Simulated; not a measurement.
## Single-point calculation, with input and output: SrHg

SrHg (Pm-3m, 2 atoms in the cell), computed with DFT, PBE, plane waves, PAW, no spin polarisation.

The structure was built on a prototype by a generator; it need not be a known phase. Figures and captions count atoms from 1; the log counts them from 0 in places.

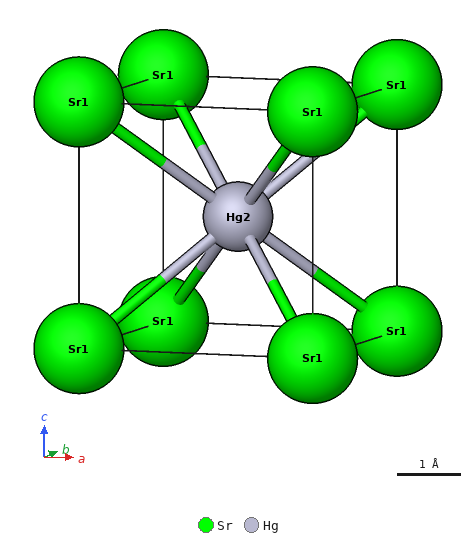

Figure 1. The structure (ball-and-stick view of the cell of the calculation, seen slightly off an axis; atoms are numbered from 1 in the order of the input). An atom can appear more than once, as a periodic image.

Input file
```yaml
crystal:
  lattice:
    - [3.9549998109, 0.0, 0.0]
    - [0.0, 3.9549998109, 0.0]
    - [0.0, 0.0, 3.9549998109]
  atoms:
    - { symbol: Sr, position: [0.0, 0.0, 0.0] }
    - { symbol: Hg, position: [0.5, 0.5, 0.5] }
basis:
  ecutwfc: 420
  ecutrho_ratio: 4
kpoints:
  mp_grid: { grid: [8, 8, 8] }
hamiltonian:
  xc: pbe
scf:
  occupations: { method: fermi_dirac, width: 0.001 }
output:
  forces: true
  stress: true
```

Hardware: 4 threads of Arm Neoverse V1, 24 GiB of memory available, shared host.

Launch command:
```bash
dft run input.yaml --threads 4 --pin off --max-ram 9216MiB --backend cpu --events-out ev --progress --plain --runs-dir out
```

What the program printed
```
Engine: dft, aarch64-unknown-linux-gnu
Pseudopotentials: kind: paw
Pseudopotential: Sr, paw, valence charge 10, recommended cutoff 420 eV (normal), Sr.paw
Pseudopotential: Hg, paw, valence charge 20, recommended cutoff 420 eV (normal), Hg.paw
Functional definition: PBE
  parameter kappa = 0.804
  parameter beta = 0.06672455060314922
  exchange = pbe_x(kappa = kappa, mu = beta*pi^2/3)
  correlation = pbe_c(beta = beta)
Crystal: 2 atoms, lattice volume = 61.864 Å³
Basis set: ecut = 420 eV, 1213 PW (Γ), exchange–correlation on 54×54×54 points (8 copies of the dense FFT grid, shifted against one another)
Bands: 19, of which v1, the nominal top of the filled ones, is band 15 counted from 1 (14 counted from 0)
Symmetry: 48 space group operations
Space group: Pm-3m (ITA 221), of the structure as read, at distance tolerance 4.0e-5 Å
k-points: 35 of 512
Non-local potential: Sr, projectors of the file, l = 0: 3, l = 1: 2, l = 2: 2
Non-local potential: Hg, projectors of the file, l = 0: 3, l = 1: 2, l = 2: 2, l = 3: 1
PAW form: soft (Blöchl's): semilocal exchange-correlation on the pseudo side does not see the compensation charge
PAW one-centre angular grid: Sr, 110 points (default); XC on 64 Gauss nodes
PAW one-centre angular grid: Hg, 590 points (default); XC on 64 Gauss nodes
Initial density: superposition of atomic densities (neutral atoms: chi_scale 0, normalization atom), corrected by the library's trained network
Initial wavefunctions: pseudopotential atomic-orbital guess
Functional: x = pbe(κ = 0.804, μ = 0.2195149727645171), c = pbe(β = 0.06672455060314922)
SCF iter   1: F=—  HF=-17358.723293 eV  |F-HF|=—  |Δ(HF+E_count)|=         —  Δρ=8.76e-4  dr2=6.54e-4  ethr=1.77e-3  ⟨swp⟩=7.4  Hψ=3687  notcnv=0
preconditioner: auto → Kerker (q_TF=auto, 2.418 Å⁻¹)  [metal: Δε(μ)=0.002 eV  Ē_g=12.050 eV  σ=0.001 eV  W_gap=0.45  n_scr=18 (ndim 8)  ℏωp=21.1 eV  f_vac=0.000  D(μ)=18.81/eV (n_scr^D=436)]
SCF iter   2: F=—  HF=-17358.725939 eV  |F-HF|=—  |Δ(HF+E_count)|=   2.65e-3  Δρ=5.23e-4  dr2=1.60e-4  ethr=2.18e-6  ⟨swp⟩=3.0  Hψ=2026  notcnv=0  defer=7
SCF iter   3: F=—  HF=-17358.726056 eV  |F-HF|=—  |Δ(HF+E_count)|=   1.17e-4  Δρ=2.59e-4  dr2=5.60e-5  ethr=5.35e-7  ⟨swp⟩=3.0  Hψ=1069  notcnv=0  defer=7
SCF iter   4: F=—  HF=-17358.726067 eV  |F-HF|=—  |Δ(HF+E_count)|=   1.07e-5  Δρ=1.00e-4  dr2=1.17e-5  ethr=1.87e-7  ⟨swp⟩=2.8  Hψ=923  notcnv=0  defer=7
SCF iter   5: F=—  HF=-17358.726066 eV  |F-HF|=—  |Δ(HF+E_count)|=   1.20e-6  Δρ=4.23e-5  dr2=2.28e-6  ethr=3.91e-8  ⟨swp⟩=2.2  Hψ=870  notcnv=0  defer=7
SCF iter   6: F=—  HF=-17358.726065 eV  |F-HF|=—  |Δ(HF+E_count)|=   6.21e-7  Δρ=1.42e-5  dr2=3.18e-7  ethr=7.61e-9  ⟨swp⟩=2.1  Hψ=872  notcnv=0  defer=7
SCF iter   7: F=-17358.726065 eV  HF=-17358.726065 eV  |F-HF|=2.84e-9  |Δ(HF+E_count)|=   1.08e-7  Δρ=2.42e-6  dr2=2.52e-9  ethr=3.33e-10  ⟨swp⟩=5.2  Hψ=2496  notcnv=0
SCF 1 converged in 7 iterations: F = -17358.726065 eV  dr2 = 2.52e-9
  greatest PAW one-centre occupation: 1.000 electrons in one spin orbital (limit 2), on the Hg atom at site 1 (counted from 0), in its partial waves of l = 0
```

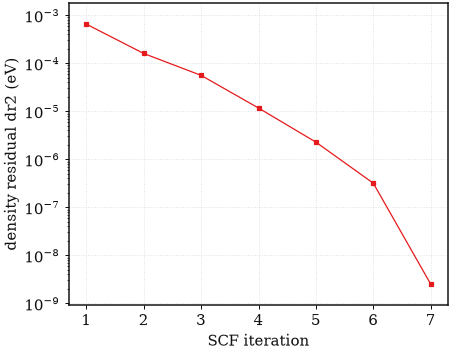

Figure 2. Convergence of the self-consistent field: density residual dr2 against the SCF iteration. The residual falls at every step.

```
SCF converged after 7 iterations
Free energy (F): -17358.726065 eV
Harris-Foulkes:  -17358.726065 eV  (|F-HF|=2.84e-9)
Internal energy: -17358.726004 eV  (E = F + TS)
E sigma→0 (E₀):  -17358.726034 eV
Entropy (-TS):   -0.000061 eV (-0.031 meV/atom)
Fermi energy:    10.541853 eV
--- Per-component energies (eV) ---
  E_band       = -556.906004
  E_kinetic    = 849.147503
  E_local      = -3790.556239  (includes V_loc(G=0)·N_el)
  E_nonlocal   = 272.669204
  E_hartree    = 1509.373734
  E_xc         = -394.450918
  E_vxc        = -425.266878  (∫ρ·V_xc dr)
  E_paw        = -12638.402306  (= ΣΔE_a)
  E_vpaw       = -481.646819  (= ΣTr[D̂ρ^β])
  E_aug_tail   = 0.000930  (compensation charges beyond the density's cutoff)
  E_ewald      = -3166.507911
  E_smearing   = -0.000061  (= −TS)
  E_closure    = -0.000000  (closes the sum)
  Σ components = -17358.726065   (vs F -17358.726065, Δ=0.00e0)
--- Forces (eV/Å), atoms counted from 1 ---
  atom   1  Sr    -0.00000000     0.00000000     0.00000000
  atom   2  Hg     0.00000000    -0.00000000     0.00000000
  max |Σ_I F_I| component: 7.52e-29 eV/Å
--- Stress (GPa, compression-positive) ---
        1.249391       0.000000       0.000000
        0.000000       1.249391       0.000000
        0.000000       0.000000       1.249391
  P = ⅓ Tr σ = 1.2494 GPa (12.494 kbar)
```

Results in brief

| quantity | value |
| --- | --- |
| outcome | converged |
| space group (tolerance 0.01 Å) | Pm-3m (221) |
| electrons treated | 30 |
| free energy | −17358.7261 eV |
| Fermi energy | 10.542 eV |
| pressure | 1.25 GPa |
| largest force (length of the vector) | under 0.001 eV/Å |
| wall time | 0.85 s (CPU time 2.8 s) |
| peak memory | 0.34 GiB |

Remarks

Settings chosen away from the usual ones: scf.occupations.method = "fermi_dirac", scf.occupations.width = 0.001. Spin–orbit coupling is left out, which matters for Hg.
